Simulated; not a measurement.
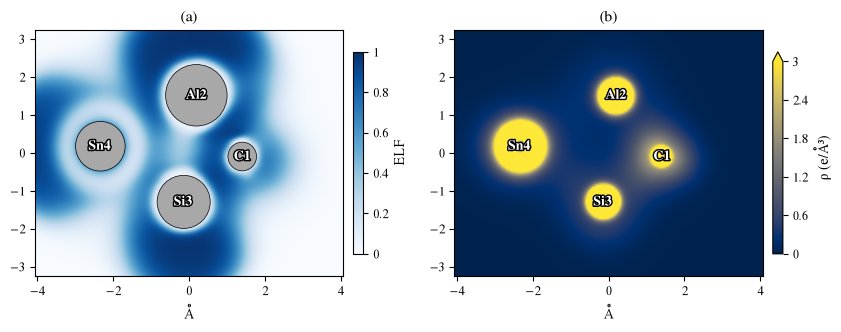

CH₃AlSiSn. (a) electron localisation function; (b) electron density on the plane of atoms C1, Si3 and Sn4. Grey discs cover the atomic cores in the ELF map.

Geometry: BLYP-D3(BJ)/def2-SVP; core potentials replace the inner electrons of Sn.

The calculation used isolated molecule in a Gaussian basis; Kohn-Sham density functional theory, functional PBE0.

```yaml
atoms:
  - { symbol: C, position_ang: [1.4703, 1.1629, 0.0713] }
  - { symbol: Al, position_ang: [0.9631, 2.9860, -0.6240] }
  - { symbol: Si, position_ang: [0.1666, 0.3141, -1.1096] }
  - { symbol: Sn, position_ang: [-1.0599, 2.1998, -2.4947] }
  - { symbol: H, position_ang: [1.3487, 0.9559, 1.1547] }
  - { symbol: H, position_ang: [2.4889, 0.8318, -0.2295] }
  - { symbol: H, position_ang: [-1.1674, 1.2216, -0.5968] }
```

### Read the bonding off the picture.

- Atoms in the plane: C, Al, Si and Sn.
- C–Si (1.95 Å): ρ at the midpoint is about 0.78 e/Å³; the ELF peaks at about 0.90 between the atoms, as expected for a shared electron pair.
- C–Al (2.02 Å): ρ is about 0.61 e/Å³ halfway; the ELF peaks at about 0.95 between the atoms (a polar covalent bond).
- Si–Sn (2.64 Å): the density is about 0.38 e/Å³ at the midpoint; the ELF peaks at about 0.65 in the valence shell of Si, 1.1 Å from its nucleus, and drops to about 0.20 between the two atoms.
- Al–Si (2.83 Å): ρ is about 0.27 e/Å³ halfway; the ELF is about 0.45 at the midpoint.

Time and hardware: the run behind this (7 atoms in its input) needed 16 s (wall time) on one thread of Arm Neoverse V1. The command was `dft run input.yaml --threads 1 --pin off --max-ram 2610MiB --events-out events.jsonl --progress --plain --runs-dir runs`. The host was shared with other jobs. The program was a development build.
